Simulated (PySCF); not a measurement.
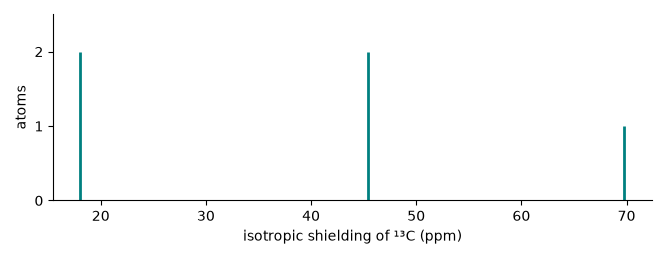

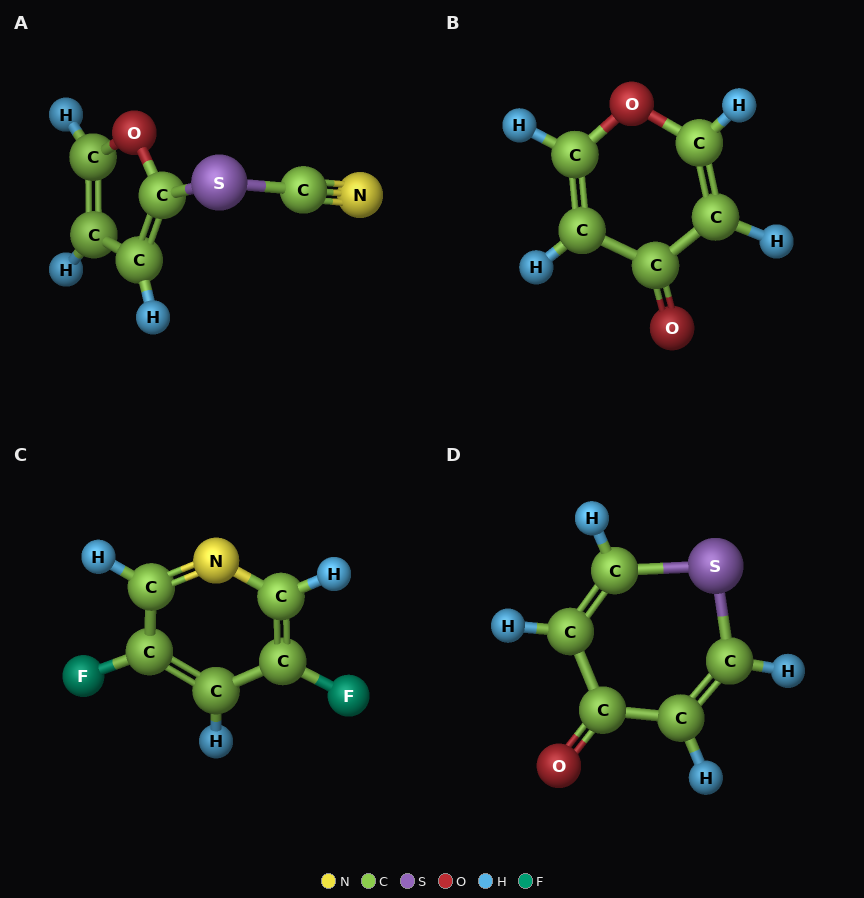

The sticks are computed shieldings of one of the molecules, for one fixed geometry (PBE0-D3(BJ)/def2-SVP) with near-equal lines merged to their mean. Low shielding means a high chemical shift. Method: GIAO PBE0/pcSseg-1 NMR shielding, non-relativistic, gas phase (PySCF 2.14.0).

Match the spectrum to a structure.

Answer. C, `Fc1cncc(F)c1`. Its 5 C atoms give lines at 18.1 (2 atoms), 45.4 (2 atoms), 69.8 ppm.

Run times: 4 timed runs behind this (PBE0/pcSseg-1 NMR shielding; inputs of 11 atoms) needed 9.9 to 16 s of wall time each, on one thread (processor not recorded).
